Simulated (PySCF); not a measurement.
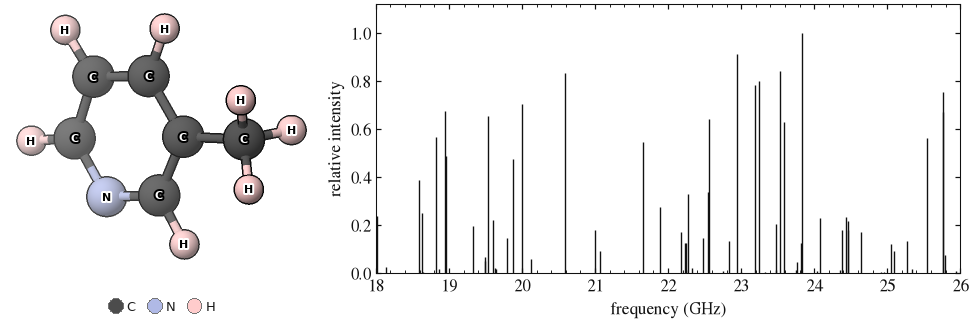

C₆H₇N, SMILES Cc1cccnc1. Simulated rotational absorption lines between 18 and 26 GHz at 3 K: rigid rotor with the equilibrium constants and dipole of one optimised conformer (PBE0-D3(BJ)/def2-SVP, PySCF 2.14.0), commonest isotopes; no centrifugal distortion, hyperfine structure, internal rotation or nuclear-spin weights; lines within 1 MHz of each other are summed.

What are the rotational constants, and what kind of rotor is it?

Answer. Rotational constants A, B, C = 5.719, 2.588, 1.802 GHz; Ray's κ = −0.60, an asymmetric top on the prolate side.

Which dipole components drive the lines?

Answer.
|μa|, |μb|, |μc| = 1.54, 1.85, 0.05 D; b-type lines carry 58 % of the intensity in this range.

Caveats: coarse grid, loose stop and no frequency check, small forces are noise and the end may be a saddle.

Time and hardware: the PBE0-D3(BJ)/def2-SVP geometry optimisation behind this (14 atoms in its input) took 26 s of wall time on one thread (processor not recorded).
